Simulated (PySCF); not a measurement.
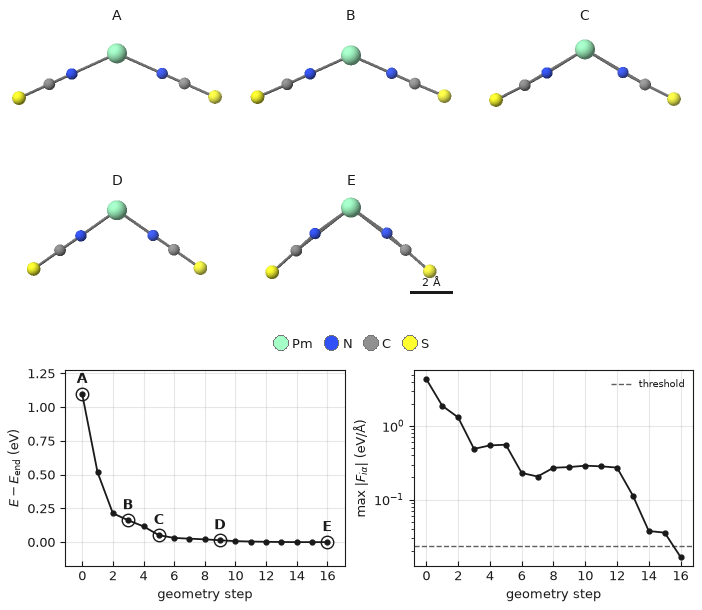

Frames of a relaxation of PmC₂N₂S₂ (charge +1), marked on the history of the run. Style: ball-and-stick. Shown face on.

Method: RKS PBE0, Pm lcecp-1-SVP with ECP50, N def2-SVP, C def2-SVP, S def2-SVP; non-relativistic Hamiltonian with scalar-relativistic core potentials; density fitting in PySCF 2.14.0.

The input:
```
mol = gto.M(atom='''
Pm     0.00000     0.00000    -0.75905
N      2.18160    -0.00000     0.21725
C      3.26780    -0.00000     0.70335
S      4.73730    -0.00000     1.36105
N     -2.18160     0.00000     0.21725
C     -3.26780     0.00000     0.70335
S     -4.73730     0.00000     1.36105''',
    basis={'Pm': 'lcecp-1-SVP', 'N': 'def2-SVP', 'C': 'def2-SVP', 'S': 'def2-SVP'},
    ecp={'Pm': 'lcecp-1-SVP'},
    charge=1, spin=0)
mf = dft.RKS(mol, xc='PBE0')
mf.grids.atom_grid = (50, 194)  # f atoms: at least (60, 302), unpruned
mf = mf.density_fit()  # Pm AutoAux, N def2-universal-JKFIT, C def2-universal-JKFIT, S def2-universal-JKFIT
mf.conv_tol = 1e-08; mf.max_cycle = 55
mf.kernel(dm0)
# quasi-Newton relaxation in Cartesian coordinates to a largest gradient under 0.00045 Eh/bohr, steps kept in the point group
```

Launched with:
```bash
OMP_NUM_THREADS=2 python run.py
```

What happens along the run?

Answer. The energy falls by 1.098 eV in 16 geometry steps. The largest force component goes from 4.3 to 0.017 eV/Å. The largest moves after the best rigid fit, 1.03 Å, are those of S4 and S7. By element the largest moves are S 1.03 Å, C 0.63 Å, Pm 0.52 Å, N 0.51 Å. Some distances before and after: Pm1–N2 2.390 → 2.134 Å, Pm1–C3 3.580 → 3.350 Å, C3–S4 1.610 → 1.555 Å, N2–C3 1.190 → 1.220 Å. Bond angles that change, for instance: N2–Pm1–N5 131.8° → 108.9°, Pm1–N5–C6 180.0° → 173.5°. From step 0 to 3: S atoms move most (0.22 Å), energy −0.936 eV. From step 3 to 5: Pm1 moves most (0.28 Å), energy −0.110 eV. From step 5 to 9: S atoms move most (0.33 Å), energy −0.038 eV. From step 9 to 16: S atoms move most (0.27 Å), energy −0.014 eV.

| step | E − E(0), eV | largest force component, eV/Å |
| --- | --- | --- |
| 0 | 0.0000 | 4.3369 |
| 1 | -0.5794 | 1.8882 |
| 2 | -0.8838 | 1.3112 |
| 3 | -0.9355 | 0.4894 |
| 4 | -0.9810 | 0.5457 |
| 5 | -1.0458 | 0.5579 |
| 6 | -1.0665 | 0.2304 |
| 7 | -1.0719 | 0.2059 |
| 8 | -1.0769 | 0.2710 |
| 9 | -1.0838 | 0.2769 |
| 10 | -1.0900 | 0.2892 |
| 11 | -1.0931 | 0.2833 |
| 12 | -1.0951 | 0.2725 |
| 13 | -1.0966 | 0.1133 |
| 14 | -1.0973 | 0.0374 |
| 15 | -1.0975 | 0.0355 |
| 16 | -1.0976 | 0.0166 |

Timing: the PySCF run behind this (7 atoms in its input) took 1.9 min on 2 threads of Arm Neoverse V1. The host was shared with other jobs, which can slow a run.
